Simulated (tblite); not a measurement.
## Run report: SnB₂H₅F, energy and gradient calculation

System: SnB₂H₅F, multiplicity 3.
Method: GFN2-xTB, U-SCC (tblite 0.8.0).

The geometry is that of the parent species in another charge or spin state. The geometry comes from this level: GFN2-xTB.

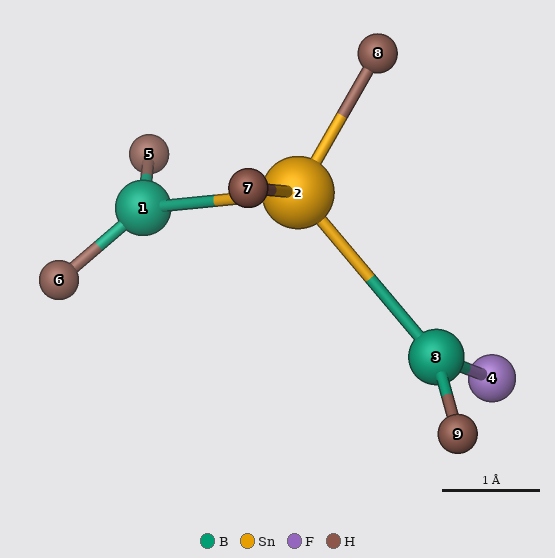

*The structure (ball-and-stick view, seen at a tilt; atoms are numbered from 1 in the order of the input). Sticks mark near contacts.*

The input (xtb_job.py)
```python
import json
import numpy as np
from ase import Atom, Atoms
from tblite.ase import TBLite
from ase.units import Hartree
from ase.units import Debye

atoms = Atoms([
    Atom("B", (-1.003510, 1.601990, -0.072570)),
    Atom("Sn", (0.687580, 0.243640, -0.311600)),
    Atom("B", (0.168740, -1.798770, 0.463200)),
    Atom("F", (-0.872740, -2.430160, -0.005340)),
    Atom("H", (-1.758720, 1.776370, -0.940380)),
    Atom("H", (-1.245170, 2.064710, 0.967990)),
    Atom("H", (2.085200, 0.749620, 0.437480)),
    Atom("H", (1.221170, 0.127290, -1.888130)),
    Atom("H", (0.717460, -2.334680, 1.349340)),
])
start = atoms.get_positions()

atoms.calc = TBLite(
    method="GFN2-xTB",
    multiplicity=3,
    accuracy=0.1,
    spin_polarization=1.0,
)
print(f"Potential energy: {atoms.get_potential_energy() / Hartree:.6f} Eh")
print(f"Dipole: {np.linalg.norm(atoms.get_dipole_moment()) / Debye:.4f} D")
print("Charges:", np.round(atoms.get_charges(), 4))
print("Forces (eV/angstrom):")
for a, F in zip(atoms, atoms.get_forces()):
    print(f"{a.symbol:<2} {F[0]:11.6f} {F[1]:11.6f} {F[2]:11.6f}")
json.dump(dict(energy=atoms.get_potential_energy(), forces=atoms.get_forces().tolist(), dipole=atoms.get_dipole_moment().tolist(), charges=atoms.get_charges().tolist(),
               symbols=atoms.get_chemical_symbols(), start=start.tolist(), final=atoms.positions.tolist()), open("results.json", "w"))
```

Run as:
```bash
python xtb_job.py
```

What the program printed
```
------------------------------------------------------------
  cycle        total energy    energy error   density error
------------------------------------------------------------
      1     -11.52711264847  -1.1594838E+01   3.7024429E-01
      2     -10.81607661762   7.1103603E-01   3.1309111E-01
      3     -11.24098389608  -4.2490728E-01   2.3507412E-01
      4     -11.68798566852  -4.4700177E-01   2.0090317E-01
      5     -11.73890637968  -5.0920711E-02   1.1710873E-01
      6     -11.74305201309  -4.1456334E-03   1.0302790E-01
      7     -11.73634896485   6.7030482E-03   8.8218645E-02
      8     -11.75104476901  -1.4695804E-02   5.0238668E-02
      9     -11.75127039175  -2.2562275E-04   3.7635581E-02
     10     -11.75167251047  -4.0211872E-04   3.4210559E-02
     11     -11.75086790620   8.0460427E-04   2.7972337E-02
     12     -11.75059997185   2.6793435E-04   2.0171073E-02
     13     -11.75180287888  -1.2029070E-03   6.2438007E-03
     14     -11.75165690242   1.4597646E-04   8.9648063E-03
     15     -11.75180390641  -1.4700400E-04   4.2572401E-03
     16     -11.75185628718  -5.2380771E-05   1.4710948E-03
     17     -11.75186140521  -5.1180261E-06   6.9232495E-04
     18     -11.75186271464  -1.3094341E-06   1.7629205E-04
     19     -11.75186277249  -5.7846739E-08   1.0857982E-04
     20     -11.75186280958  -3.7084677E-08   1.9034232E-05
     21     -11.75186281050  -9.2839514E-10   6.3699238E-06
     22     -11.75186281058  -7.9827700E-11   3.6676512E-06
     23     -11.75186281062  -3.9436898E-11   6.1966128E-07
------------------------------------------------------------

 total:                                   0.011 sec
Potential energy: -11.751863 Eh
Dipole: 1.0762 D
Charges: [ 0.1697  0.0695  0.3342 -0.2334 -0.0757 -0.079  -0.0603 -0.0579 -0.0672]
Forces (eV/angstrom):
B    -0.580374    0.394743    0.187395
Sn   -0.429884   -0.022601    0.213430
B     0.337973   -0.305654    0.282594
F    -0.597037   -0.178444   -0.328975
H     0.164783   -0.303651   -0.321001
H     0.341259   -0.131189    0.246133
H     0.447699    0.161511    0.172805
H     0.245103    0.009845   -0.492302
H     0.070477    0.375441    0.039921
```

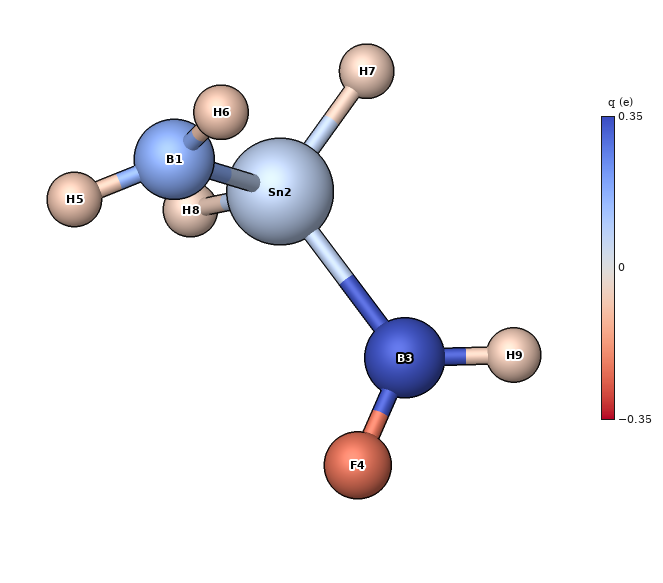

*Mulliken charges, as the colour of each atom (ball-and-stick view, seen at a tilt; atoms are numbered from 1 in the order of the input).*

By element: B +0.17 to +0.33, Sn +0.07, F −0.23 and H −0.08 to −0.06 e.

Summary

| quantity | value |
| --- | --- |
| outcome | converged |
| total energy | −11.751863 hartree |
| largest force | 0.726 eV/Å |
| dipole moment | 1.08 D |
| hardware | 1 thread of Arm Neoverse N1, 98 GiB of memory available, shared host |
| peak memory | 0.068 GiB |

Time and hardware: the tblite run behind this (9 atoms in its input) took 0.28 s (wall time) on one thread of Arm Neoverse N1. The machine was shared, so the time is rough.
